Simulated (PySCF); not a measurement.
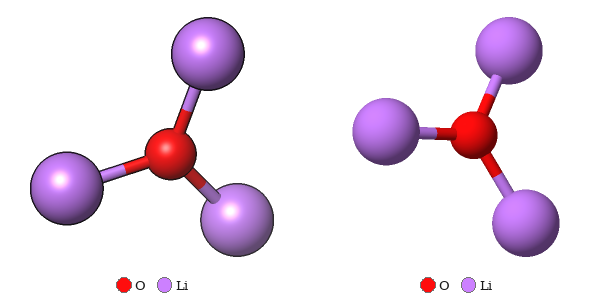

The same structure drawn twice, from different directions.

Charge +1, singlet. The computed structure is the end point of a PBE0/def2-TZVP optimisation.

What is the molecular formula?

Answer. Li3O(+), 4 atoms: 3 lithium and 1 oxygen.

How many sets of symmetry-equivalent atoms are there?

Answer. 2: 1 O, 3 Li.

More results for the same structure follow; atom numbers are the same in all pictures, views and colours differ.

## Shape

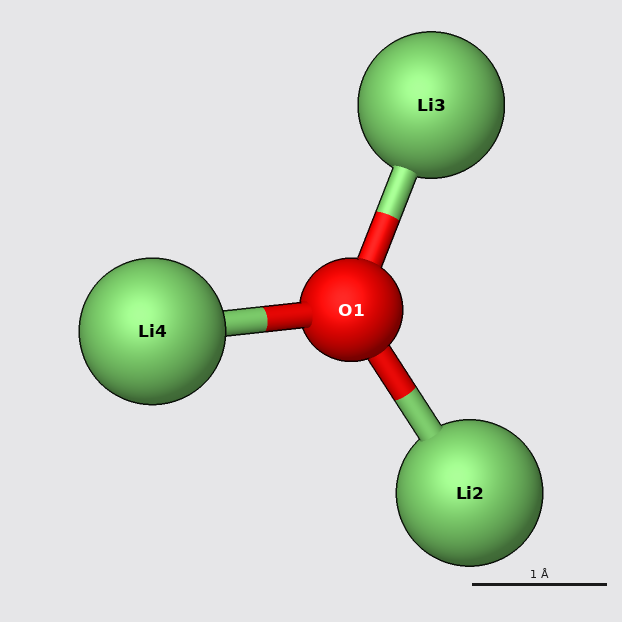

Describe the coordination of atom 1.

Answer. O1 has 3 neighbours (Li2 at 1.68, Li3 at 1.68, Li4 at 1.68 Å); the arrangement is trigonal planar.

## Vibrations

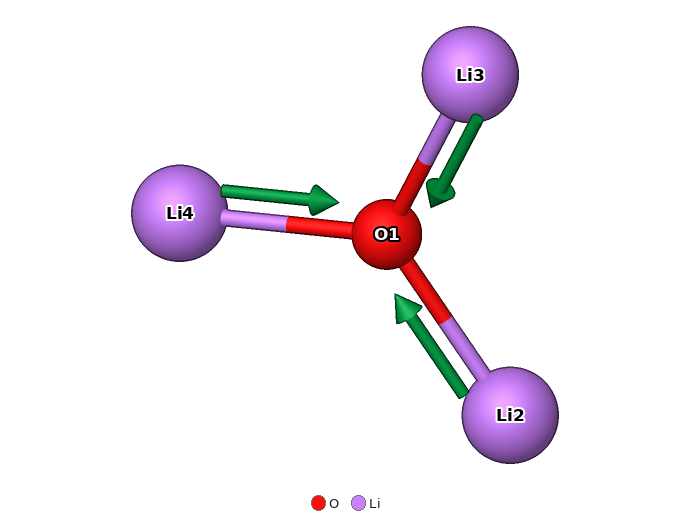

The arrows show one normal mode. Harmonic vibrations computed with RKS-based PBE0, O def2-TZVP, Li def2-TZVP; non-relativistic; density fitting (PySCF 2.14.0) at a stationary point of the same level.

What kind of motion is it?

Answer. Mostly in-phase stretching of 3 Li–O bonds.

At what wavenumber does it lie?

Answer. 687 cm⁻¹, symmetry a1' in D3h, infrared intensity 0.0 km/mol; it is mode 4 of 6 counted from the lowest.

## Charges

The questions are on Mulliken charges. Properties computed with RKS-based PBE0, O def2-TZVP, Li def2-TZVP; non-relativistic; density fitting (PySCF 2.14.0).

Give the Mulliken charges atom by atom.

| atom | value (e) |
| --- | --- |
| O1 | −1.44 |
| Li2 | 0.81 |
| Li3 | 0.81 |
| Li4 | 0.81 |

## Thermal motion

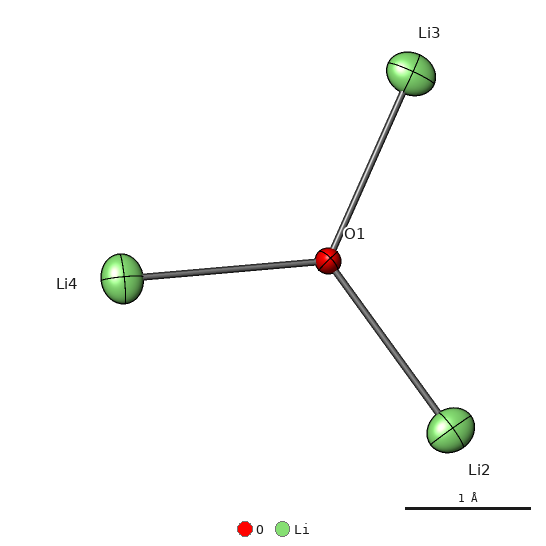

Displacement ellipsoids at the 50 % level, enlarged 2 times, from the internal vibrations of the free molecule (harmonic, no overall translation or rotation; no half-axis is drawn under 0.075 Å). Vibrations computed with RKS-based PBE0, O def2-TZVP, Li def2-TZVP; non-relativistic; density fitting (PySCF 2.14.0). Temperature: 100 K.

List U_eq and the three principal root-mean-square amplitudes for each kind of atom.

```
         atom  U_eq (Å²)   rms amplitudes (Å)
           O1     0.0015  0.034, 0.034, 0.048
Li2, Li3, Li4     0.0029  0.036, 0.055, 0.065
```

Mulliken values depend strongly on the basis set and can even reverse the polarity of a bond.

The PySCF run behind this (4 atoms in its input) needed 3.4 s (wall time) on 4 threads (processor not recorded).
